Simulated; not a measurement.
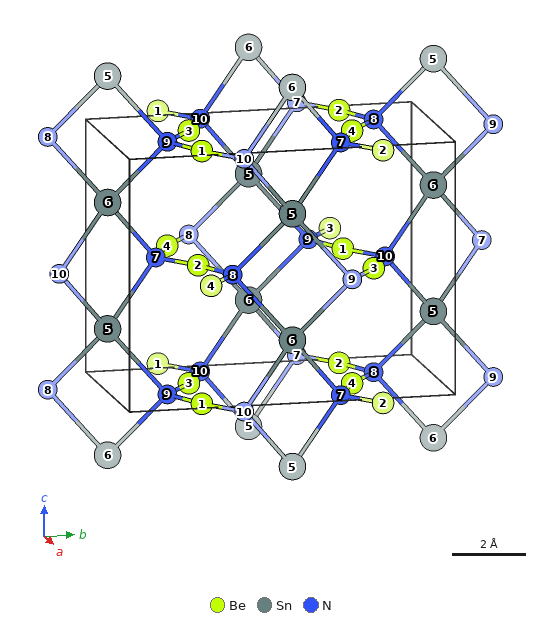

**Figure 1.** The input geometry (ball-and-stick view of the cell 2 times as large as that of the calculation, set on its symmetry axes, seen slightly off an axis; neighbours outside the cell are drawn fainter; atoms are numbered from 1 in the order of the input).

## Single-point calculation of Be2SnN2

The run: single-point calculation of Be2SnN2 (Ibam, 10 atoms in the cell). Method and program: DFT, r2SCAN+rVV10, plane waves, PAW, no spin polarisation.

The structure was built on a prototype by a generator; it need not be a known phase. The geometry comes from this level: r2scan-rvv10. Figures and captions count atoms from 1; the log counts them from 0 in places.

The input:
```yaml
crystal:
  lattice:
    - [-2.592003833, 4.6547053236, 3.5975207205]
    - [2.592003833, -4.6547053236, 3.5975207205]
    - [2.592003833, 4.6547053236, -3.5975207205]
  atoms:
    - { symbol: Be, position: [0.2361745787, -0.1046799197, 0.131494659] }
    - { symbol: Be, position: [0.7638254213, 1.1046799197, 0.868505341] }
    - { symbol: Be, position: [0.2638254213, 0.3953200803, -0.3408544983] }
    - { symbol: Be, position: [0.7361745787, 0.6046799197, 1.3408544983] }
    - { symbol: Sn, position: [0.25, 0.75, 0.5] }
    - { symbol: Sn, position: [0.75, 0.25, 0.5] }
    - { symbol: "N", position: [0.6658877259, 0.8682912159, 0.5341789417] }
    - { symbol: "N", position: [0.8341122741, 0.3682912159, 0.20240349] }
    - { symbol: "N", position: [0.1658877259, 0.6317087841, 0.79759651] }
    - { symbol: "N", position: [0.3341122741, 0.1317087841, 0.4658210583] }
kpoints:
  mp_grid: { grid: [8, 8, 8] }
  band_path:
    path:
      - [0.0, 0.0, 0.0]
      - [0.5, -0.5, 0.5]
      - [0.3275223453, -0.3275223453, 0.6724776547]
      - [-0.3275223453, 0.3275223453, 0.3275223453]
      - [0.3993352152, 0.3993352152, -0.3993352152]
      - [0.6006647848, -0.3993352152, 0.3993352152]
      - [0.0, 0.5, 0.0]
      - [0.25, 0.25, 0.25]
      - [0.5, 0.0, 0.0]
    npoints: 1
hamiltonian:
  xc: r2scan
  dispersion: rvv10
scf:
  occupations: { method: fermi_dirac, width: 0.03 }
  n_extra_bands: 6
output:
  forces: true
  stress: true
  eigenvalues: true
```

Run on 4 threads of Arm Neoverse V2, 24 GiB of memory available, shared host.

Launched with:
```bash
dft run input.yaml --threads 4 --pin off --max-ram 4608MiB --backend cpu --events-out ev --progress --plain --runs-dir out
```

Log:
```
scf.n_extra_bands = 6 over 28 filled bands (N_el = 56.0): the run solves 34 bands
Engine: dft, aarch64-unknown-linux-gnu
Pseudopotentials: kind: paw
Pseudopotential: Be, paw, valence charge 2, recommended cutoff 500 eV (meta_gga), Be.paw
Pseudopotential: Sn, paw, valence charge 14, recommended cutoff 500 eV (meta_gga), Sn.paw
Pseudopotential: N, paw, valence charge 5, recommended cutoff 500 eV (meta_gga), N.paw
Functional definition: r2SCAN+rVV10
  parameter k0 = 0.174
  parameter k1 = 0.065
  parameter a1 = 4.9479
  exchange = r2scan_x(k0 = k0, k1 = k1, a1 = a1)
  correlation = r2scan_c + rvv10(11.95, 0.0093)
Crystal: 10 atoms, lattice volume = 173.617 Å³
Basis set: ecut = 500 eV, 4409 PW (Γ), exchange–correlation on 216×216×216 points (64 copies of the dense FFT grid, shifted against one another)
Bands: 34, of which v1, the nominal top of the filled ones, is band 28 counted from 1 (27 counted from 0)
Symmetry: 8 space group operations
Space group: Ibam (ITA 72), of the structure as read, at distance tolerance 5.6e-5 Å
k-points: 95 of 512
Non-local potential: Be, projectors of the file, l = 0: 2, l = 1: 2, l = 2: 1
Non-local potential: Sn, projectors of the file, l = 0: 2, l = 1: 2, l = 2: 2, l = 3: 2
Non-local potential: N, projectors of the file, l = 0: 2, l = 1: 2, l = 2: 1
PAW form: soft (Blöchl's): semilocal exchange-correlation on the pseudo side does not see the compensation charge
rVV10 density: all electrons in the spheres
PAW frozen core: Be, regenerated for the run's functional (the file was generated under x = pbe(κ = 0.804, μ = 0.2195149727645171), c = pbe(β = 0.06672455060314922))
PAW frozen core: Sn, regenerated for the run's functional (the file was generated under x = pbe(κ = 0.804, μ = 0.2195149727645171), c = pbe(β = 0.06672455060314922))
PAW frozen core: N, regenerated for the run's functional (the file was generated under x = pbe(κ = 0.804, μ = 0.2195149727645171), c = pbe(β = 0.06672455060314922))
PAW one-centre angular grid: Be, 302 points (default); XC on 255 of its mesh's 2635 points in the sphere
PAW one-centre angular grid: Sn, 590 points (default); XC on 249 of its mesh's 2787 points in the sphere
PAW one-centre angular grid: N, 302 points (default); XC on 160 Gauss nodes
Initial density: superposition of atomic densities (neutral atoms: chi_scale 0, normalization atom), corrected by the library's trained network
Initial wavefunctions: pseudopotential atomic-orbital guess
Functional: x = r2scan, c = r2scan + rvv10(b = 11.95, C = 0.0093); τ floored in thin density (d = 2e-4 eV/Å³)
SCF iter   1: F=—  HF=-13984.622747 eV  |F-HF|=—  |Δ(HF+E_count)|=         —  Δρ=8.08e-3  dr2=1.10e-1  dr2_τ=5.54e-1  ethr=1.77e-3  ⟨swp⟩=8.2  Hψ=15963  notcnv=0
preconditioner: auto → Resta (q_TF=auto, 2.259 Å⁻¹)  ε∞=4.3  [insulator: Δε(μ)=0.165 eV  Ē_g=9.245 eV  σ=0.030 eV  W_gap=0.81  n_scr=40 (ndim 8)  ℏωp=16.9 eV  f_vac=0.060  D(μ)=0.09/eV (n_scr^D=0)  ε∞_Penn≈4.3]
SCF iter   2: F=—  HF=-13984.791171 eV  |F-HF|=—  |Δ(HF+E_count)|=   1.68e-1  Δρ=4.75e-3  dr2=3.43e-2  dr2_τ=1.04e-3  ethr=1.97e-4  ⟨swp⟩=3.0  Hψ=6513  notcnv=0  defer=59
SCF iter   3: F=—  HF=-13984.785604 eV  |F-HF|=—  |Δ(HF+E_count)|=   5.57e-3  Δρ=9.83e-4  dr2=3.00e-3  dr2_τ=3.99e-4  ethr=6.13e-5  ⟨swp⟩=2.3  Hψ=5014  notcnv=0  defer=59
SCF iter   4: F=—  HF=-13984.785521 eV  |F-HF|=—  |Δ(HF+E_count)|=   8.25e-5  Δρ=5.14e-4  dr2=5.58e-4  dr2_τ=2.36e-5  ethr=5.36e-6  ⟨swp⟩=2.1  Hψ=5012  notcnv=0  defer=59
SCF iter   5: F=—  HF=-13984.785632 eV  |F-HF|=—  |Δ(HF+E_count)|=   1.11e-4  Δρ=2.78e-4  dr2=2.03e-4  dr2_τ=1.59e-5  ethr=9.96e-7  ⟨swp⟩=2.3  Hψ=5444  notcnv=0  defer=59
SCF iter   6: F=—  HF=-13984.785624 eV  |F-HF|=—  |Δ(HF+E_count)|=   8.30e-6  Δρ=9.33e-5  dr2=2.87e-5  dr2_τ=2.91e-7  ethr=3.62e-7  ⟨swp⟩=2.8  Hψ=5704  notcnv=0  defer=59
SCF iter   7: F=—  HF=-13984.785618 eV  |F-HF|=—  |Δ(HF+E_count)|=   6.34e-6  Δρ=3.50e-5  dr2=2.96e-6  dr2_τ=6.47e-8  ethr=5.12e-8  ⟨swp⟩=2.6  Hψ=5399  notcnv=0  defer=59
SCF iter   8: F=-13984.785618 eV  HF=-13984.785618 eV  |F-HF|=4.00e-9  |Δ(HF+E_count)|=   6.11e-8  Δρ=6.87e-6  dr2=9.04e-8  dr2_τ=1.39e-9  ethr=1.79e-10  ⟨swp⟩=8.6  Hψ=16571  notcnv=0
SCF 1 converged in 8 iterations: F = -13984.785618 eV  dr2 = 9.04e-8
  greatest PAW one-centre occupation: 0.993 electrons in one spin orbital (limit 2), on the Sn atom at site 5 (counted from 0), in its partial waves of l = 2
```

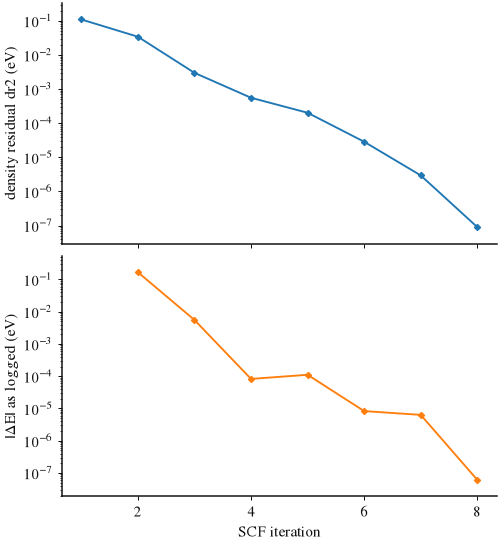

**Figure 2.** Convergence of the self-consistent field: density residual dr2 and size of the energy change against the SCF iteration. The residual falls at every step.

```
NSCF: frozen V_eff on 9 k-points
SCF converged after 8 iterations
Free energy (F): -13984.785618 eV
Harris-Foulkes:  -13984.785618 eV  (|F-HF|=4.00e-9)
Internal energy: -13984.784248 eV  (E = F + TS)
E sigma→0 (E₀):  -13984.784933 eV
Entropy (-TS):   -0.001370 eV (-0.137 meV/atom)
Fermi energy:    5.299325 eV
--- Per-component energies (eV) ---
  E_band       = -404.049643
  E_kinetic    = 969.818131
  E_local      = -4012.313907  (includes V_loc(G=0)·N_el)
  E_nonlocal   = 136.199059
  E_hartree    = 1946.887028
  E_xc         = -1055.684149
  E_vxc        = -631.888176  (∫ρ·V_xc dr)
  E_paw        = -9069.268933  (= ΣΔE_a)
  E_vpaw       = -797.415659  (= ΣTr[D̂ρ^β])
  E_aug_tail   = 0.000051  (compensation charges beyond the density's cutoff)
  E_vtau       = 37.778480  (kinetic-family band-sum trace: ∫τ·v_τ [+ j·A + Jᵃ·Aᵃ] dr)
  E_ewald      = -2901.725800
  E_core_change = 1.304273  (= ΣΔE_core)
  E_smearing   = -0.001370  (= −TS)
  E_closure    = -0.000000  (closes the sum)
  Σ components = -13984.785618   (vs F -13984.785618, Δ=0.00e0)
--- Forces (eV/Å), atoms counted from 1 ---
  atom   1  Be     0.00065183     0.00022482     0.00000000
  atom   2  Be    -0.00065183    -0.00022482     0.00000000
  atom   3  Be     0.00065183    -0.00022482     0.00000000
  atom   4  Be    -0.00065183     0.00022482     0.00000000
  atom   5  Sn     0.00000000     0.00000000     0.00000000
  atom   6  Sn     0.00000000     0.00000000     0.00000000
  atom   7  N      0.00107310     0.00165722     0.00000000
  atom   8  N      0.00107310    -0.00165722     0.00000000
  atom   9  N     -0.00107310     0.00165722     0.00000000
  atom  10  N     -0.00107310    -0.00165722     0.00000000
  max |Σ_I F_I| component: 0.00e0 eV/Å
--- Stress (GPa, compression-positive) ---
        0.007415       0.000000       0.000000
        0.000000      -0.006250       0.000000
        0.000000       0.000000       0.001676
  P = ⅓ Tr σ = 0.0009 GPa (0.009 kbar)
--- Band table (eV; the first three rows and the last of 95) ---
  k-point 0: bands = ["-17.4056", "-17.3743", "-17.3707", "-17.3677", "-17.3614", "-17.3514", "-17.3336", "-17.3152", "-17.2737", "-17.2490", "-10.7865", "-10.3956", "-10.3005", "-10.0215", "-2.0854", "-1.9660", "-0.7859", "-0.4028", "0.0443", "0.2281", "0.5853", "0.7223", "1.0873", "1.5417", "2.1249", "2.5073", "3.1026", "5.3109", "6.8869", "7.2153", "8.1398", "8.2813", "8.5568", "8.8400"]
  k-point 1: bands = ["-17.4054", "-17.3742", "-17.3706", "-17.3677", "-17.3616", "-17.3512", "-17.3336", "-17.3151", "-17.2737", "-17.2491", "-10.7748", "-10.3935", "-10.3043", "-10.0286", "-2.1369", "-2.0377", "-0.7508", "-0.2707", "0.0542", "0.1432", "0.5885", "0.7307", "1.1810", "1.5886", "2.1001", "2.4260", "3.2223", "5.1786", "6.6053", "7.0412", "7.9879", "8.4908", "8.9130", "9.0763"]
  k-point 2: bands = ["-17.4051", "-17.3738", "-17.3704", "-17.3678", "-17.3618", "-17.3509", "-17.3337", "-17.3150", "-17.2739", "-17.2492", "-10.7450", "-10.3874", "-10.3160", "-10.0462", "-2.2377", "-2.1924", "-0.6539", "-0.1047", "0.0257", "0.1172", "0.5927", "0.7645", "1.4002", "1.7157", "2.0216", "2.2678", "3.5222", "4.8813", "6.1111", "6.6112", "7.8219", "8.6153", "9.1567", "9.4647"]
  k-point 94: bands = ["-17.4058", "-17.3743", "-17.3687", "-17.3670", "-17.3625", "-17.3496", "-17.3337", "-17.3145", "-17.2744", "-17.2498", "-10.6416", "-10.3931", "-10.3602", "-10.1241", "-2.8489", "-2.8254", "0.1504", "0.2635", "0.3903", "0.4029", "0.9115", "1.4343", "1.5775", "1.9576", "2.0082", "2.4336", "4.1066", "4.3182", "5.8225", "5.8744", "6.7971", "7.0948", "7.6044", "9.0515"]
```

File bands.tsv:
```
# k_distance	band_0	band_1	band_2	band_3	band_4	band_5	band_6	band_7	band_8	band_9	band_10	band_11	band_12	band_13	band_14	band_15	band_16	band_17	band_18	band_19	band_20	band_21	band_22	band_23	band_24	band_25	band_26	band_27	band_28	band_29	band_30	band_31	band_32	band_33
# fermi_ev = 5.299325
# lock_threshold_ev = 1e-6
# [0, 0, 0] at k_distance = 0.000000
# [0.5, -0.5, 0.5] at k_distance = 0.674928
# [0.3275223453, -0.3275223453, 0.6724776547] at k_distance = 1.093025
# [-0.3275223453, 0.3275223453, 0.3275223453] at k_distance = 1.865543
# [0.3993352152, 0.3993352152, -0.3993352152] at k_distance = 2.922317
# [0.6006647848, -0.3993352152, 0.3993352152] at k_distance = 3.775332
# [0, 0.5, 0] at k_distance = 4.719159
# [0.25, 0.25, 0.25] at k_distance = 5.056623
# [0.5, 0, 0] at k_distance = 5.662640
# levels_relative_to = fermi_ev
# free_energy_ev = -13984.785618
# largest_residual_norms_ev = 5.531e-4 5.948e-4 5.110e-4 5.798e-4 5.265e-4 5.896e-4 5.540e-4 5.535e-4 5.202e-4 5.208e-4 7.615e-4 1.422e-3 1.640e-3 8.203e-4 1.434e-3 1.143e-3 1.325e-3 2.385e-3 1.063e-3 1.398e-3 2.161e-3 9.334e-4 8.490e-4 7.656e-4 9.852e-4 1.039e-3 2.012e-3 1.927e-3 9.850e-4 1.275e-3 1.554e-3 2.002e-3 1.954e-3 2.195e-3
0.000000	-22.704893	-22.673643	-22.670033	-22.667041	-22.660771	-22.650683	-22.632932	-22.614507	-22.573015	-22.548341	-16.085810	-15.694883	-15.599817	-15.320801	-7.384726	-7.265326	-6.085196	-5.702080	-5.255059	-5.071209	-4.713999	-4.577058	-4.212064	-3.757614	-3.174464	-2.792041	-2.196709	0.011581	1.587588	1.915990	2.840470	2.981947	3.257438	3.540697
0.674928	-22.705090	-22.673601	-22.668064	-22.666299	-22.661822	-22.648898	-22.633055	-22.613836	-22.573718	-22.549140	-15.940896	-15.692434	-15.659513	-15.423388	-8.148249	-8.124739	-5.148954	-5.035857	-4.909065	-4.896400	-4.387809	-3.865020	-3.721818	-3.341750	-3.291146	-2.865762	-1.192713	-0.981131	0.523139	0.575076	1.497791	1.795434	2.305104	3.752208
1.093025	-22.704262	-22.672790	-22.668871	-22.666828	-22.661748	-22.649317	-22.633160	-22.613960	-22.573515	-22.548859	-15.966764	-15.687766	-15.639235	-15.397656	-7.917623	-7.856572	-5.535348	-5.519805	-5.069722	-4.711605	-4.414206	-4.366264	-3.670897	-3.410970	-3.334233	-3.076906	-1.139397	-1.084840	0.345545	0.854920	1.328550	2.478587	3.283325	3.888224
1.865543	-22.704262	-22.672790	-22.668871	-22.666828	-22.661748	-22.649317	-22.633160	-22.613960	-22.573515	-22.548859	-15.966764	-15.687766	-15.639235	-15.397656	-7.917623	-7.856572	-5.535348	-5.519805	-5.069722	-4.711605	-4.414206	-4.366264	-3.670897	-3.410970	-3.334233	-3.076906	-1.139397	-1.084840	0.345545	0.854920	1.328550	2.478587	3.283325	3.888224
2.922317	-22.700864	-22.675955	-22.667043	-22.663498	-22.662501	-22.645570	-22.632460	-22.608818	-22.580889	-22.556463	-15.918254	-15.705534	-15.658308	-15.440247	-8.119105	-8.004121	-5.209532	-5.045798	-4.934762	-4.891239	-4.437619	-3.975534	-3.652937	-3.457778	-3.279147	-3.188801	-1.032777	-0.867796	0.567181	0.883952	1.546665	1.687365	2.314075	3.851457
3.775332	-22.700864	-22.675955	-22.667043	-22.663498	-22.662501	-22.645570	-22.632460	-22.608818	-22.580889	-22.556463	-15.918254	-15.705534	-15.658308	-15.440247	-8.119105	-8.004121	-5.209532	-5.045798	-4.934762	-4.891239	-4.437619	-3.975534	-3.652937	-3.457778	-3.279147	-3.188801	-1.032777	-0.867796	0.567181	0.883952	1.546665	1.687365	2.314075	3.851457
4.719159	-22.685462	-22.685462	-22.664981	-22.664981	-22.652639	-22.652639	-22.609429	-22.609429	-22.584754	-22.584754	-15.839758	-15.839758	-15.510397	-15.510397	-7.658839	-7.658839	-5.673015	-5.673015	-4.909191	-4.909190	-4.327329	-4.327329	-3.911186	-3.911186	-3.492384	-3.492384	-0.730432	-0.730432	0.073195	0.073195	3.260592	3.260592	3.787729	3.787729
5.056623	-22.685472	-22.685472	-22.664969	-22.664969	-22.652645	-22.652645	-22.609427	-22.609427	-22.584751	-22.584751	-15.838818	-15.838818	-15.511543	-15.511543	-7.652482	-7.652482	-5.623547	-5.623547	-5.028705	-5.028705	-4.281152	-4.281152	-3.927249	-3.927249	-3.487705	-3.487705	-0.664886	-0.664886	0.187756	0.187756	3.064396	3.064396	3.246604	3.246604
5.662640	-22.686487	-22.686487	-22.664721	-22.664721	-22.652337	-22.652337	-22.609472	-22.609472	-22.584781	-22.584781	-15.853992	-15.853992	-15.511170	-15.511170	-7.748157	-7.748157	-5.400920	-5.400920	-4.861192	-4.861192	-4.655780	-4.655780	-3.581123	-3.581123	-3.473508	-3.473508	-0.762087	-0.762087	0.955510	0.955510	2.236115	2.236115	3.287189	3.287189
```

Results in brief:

| quantity | value |
| --- | --- |
| outcome | converged |
| space group (tolerance 0.01 Å) | Ibam (72) |
| electrons treated | 56 |
| free energy | −13984.7856 eV |
| Fermi energy | 5.299 eV |
| band gap | 0.06 eV |
| pressure | 0.00 GPa |
| largest force (length of the vector) | 0.002 eV/Å |
| wall time | 24 s (CPU time 95 s) |
| peak memory | 1.5 GiB |
